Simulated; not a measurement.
C3H4Se: several calculations on one system

Part 1: Relaxation

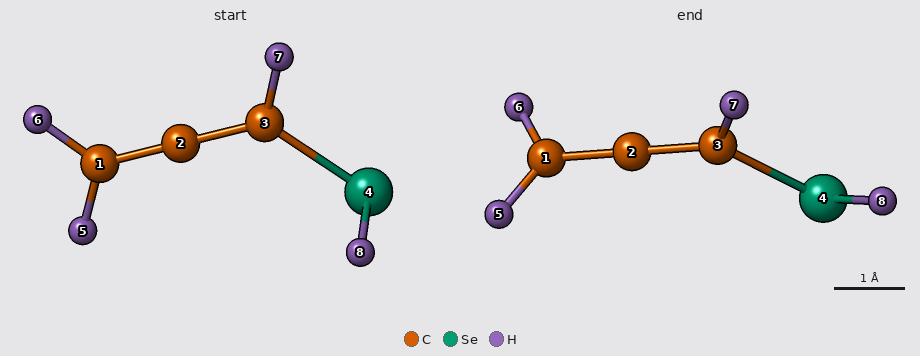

The structure of C₃H₄Se before (left) and after (right) a relaxation, at one scale.

A ball-and-stick model, seen at a tilt.

The run was meant to prepare an end point of a later path (hydrogen shift) calculation, from a guessed geometry; whether the relaxed structure still is that end point isn't judged here.

Theory: UKS PBE/def2-SVP. (collinear spin; force threshold 0.02 eV/Å; at most 50 steps)

Question: What changed between the two?

Answer: The largest move after the best rigid fit is that of H8, 1.17 Å. Largest moves by element: H 1.17 Å, C 0.39 Å, Se 0.17 Å. Near-neighbour distances that change, for instance: C1–C2 1.238 → 1.318 Å, Se4–H8 1.559 → 1.486 Å, C3–Se4 1.892 → 1.929 Å, C2–C3 1.281 → 1.317 Å. Among the angles between lasting bonds that change: C3–Se4–H8 88.3° → 94.0°, H5–C1–H6 114.4° → 116.9°, C2–C1–H6 124.0° → 121.6°. Among other motions, groups turn about C3–Se4 by about 70°. The energy falls by 62.4 kcal/mol in 17 accepted moves (20 points after the start). Largest force component: 6.3 eV/Å at the start, 0.013 eV/Å at the end. The line search rejected the trial steps at points 8, 12, 16 of the run, counted from 0. The forces were under the threshold at step 13 (counted from 0), but the run went on from there.

Part 2: Relaxation

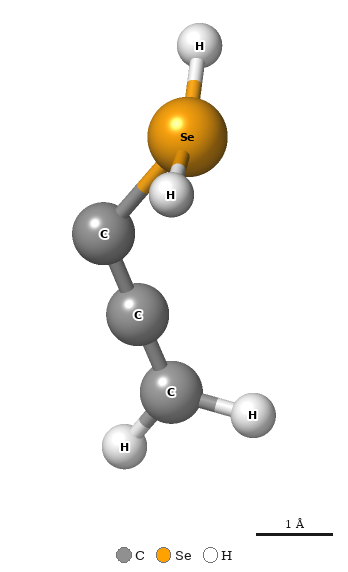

This is the input geometry for a relaxation of C3H4Se. Style: ball-and-stick. Shown from a free direction.

The run was meant to prepare an end point of a later path (hydrogen shift) calculation, from a guessed geometry; whether the relaxed structure still is that end point isn't judged here.

Level of theory: UKS PBE/def2-SVP.

Input file:
```yaml
crystal:
  periodic: [false, false, false]
  atoms:
    - { symbol: C, position_ang: [-0.5345, 1.4843, -0.341] }
    - { symbol: C, position_ang: [0.0878, 0.4702, 0.0012] }
    - { symbol: C, position_ang: [0.733, -0.582, 0.3428] }
    - { symbol: Se, position_ang: [0.6042, -2.2212, -0.5933] }
    - { symbol: H, position_ang: [-1.3302, 1.4491, -1.1468] }
    - { symbol: H, position_ang: [-0.394, 2.4945, 0.1276] }
    - { symbol: H, position_ang: [1.86299, -2.41704, -1.44064] }
    - { symbol: H, position_ang: [-0.5587, -2.6238, 0.3641] }
magnetization:
  spin_polarized: true
basis:
  gaussian: { orbitals: def2-SVP }
hamiltonian:
  xc: pbe
relax:
  f_tol: 0.02
  max_steps: 50
```

Command:
```bash
dft run input.yaml --threads 2 --pin off --max-ram 3072MiB --backend cpu --events-out ev --progress --plain --runs-dir out
```

### Where does the relaxation end?

The largest move after the best rigid fit is that of H5, 2.13 Å. By element the largest moves are H 2.13 Å, C 1.10 Å, Se 0.42 Å. Among the contacts that change: C1–C2 1.238 → 1.333 Å, Se4–H7 1.530 → 1.494 Å, C1–H5 1.133 → 1.103 Å, C2–C3 1.281 → 1.303 Å. Bond angles that change, for instance: H7–Se4–H8 157.0° → 87.9°, C3–Se4–H8 88.3° → 121.4°, C3–Se4–H7 109.2° → 97.5°. After 27 accepted moves (31 points after the start) the energy has fallen by 69.8 kcal/mol. Largest force component: 7.2 eV/Å at the start, 0.011 eV/Å at the end. The line search rejected the trial steps at points 9, 20, 24, 30 of the run, counted from 0. The run took 59 s on 2 threads of Intel(R) Xeon(R) Platinum 8488C (Sapphire Rapids), on a shared host, peak memory 0.23 GiB.

The structure at the end:

```xyz
8

C    -0.6123    1.5874   -0.1791
C     0.1836    0.5495   -0.4347
C     1.0877   -0.3568   -0.6763
Se    0.6927   -2.1669   -1.0047
H    -0.7955    1.9272    0.8544
H    -1.1140    2.1420   -0.9903
H     1.5598   -2.7532    0.0616
H    -0.5315   -2.8751   -0.3169
```

The end point in the same view:

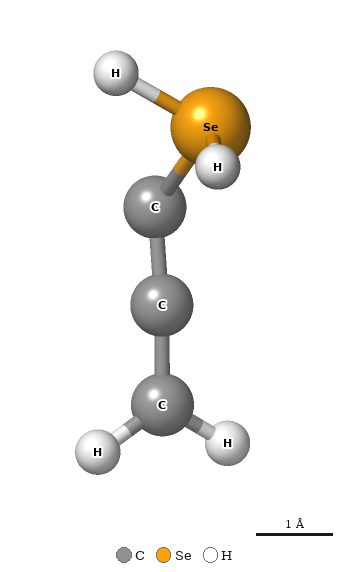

Part 3: Path

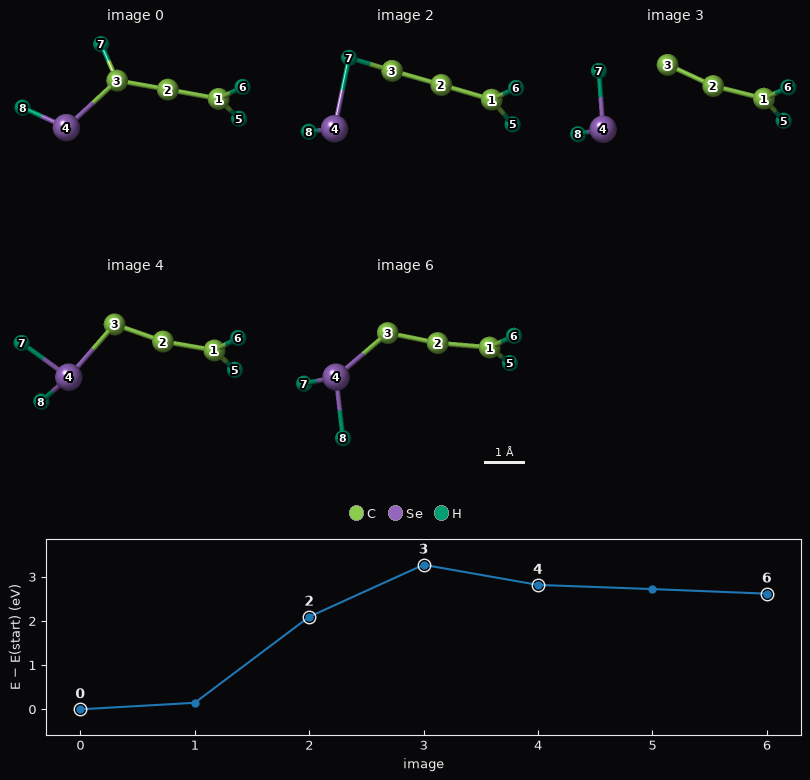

A search for the minimum-energy path of C$_{3}$H$_{4}$Se by the nudged elastic band. Images are numbered from 0 (start) to 6 (end). Style: ball-and-stick. Shown at a tilt.

Method: UKS PBE/def2-SVP. Settings: 5 movable images; climbing image; force threshold 0.05 eV/Å; iteration limit 60; starting path through a guess of the saddle point.

### What happens along the path, and what is the barrier?

The highest point, image 3, lies 3.27 eV above the start and 0.65 eV above the end; the end is at +2.62 eV relative to the start. A hydrogen atom shifts from one atom to another. Breaking: C3–H7 (1.10 → 2.00 at the top → 2.55 Å). Forming: Se4–H7 (2.60 → 1.50 at the top → 1.49 Å). The band is converged. At the top, the vibrational analysis gives one imaginary mode (637i cm⁻¹), as a transition state must have.
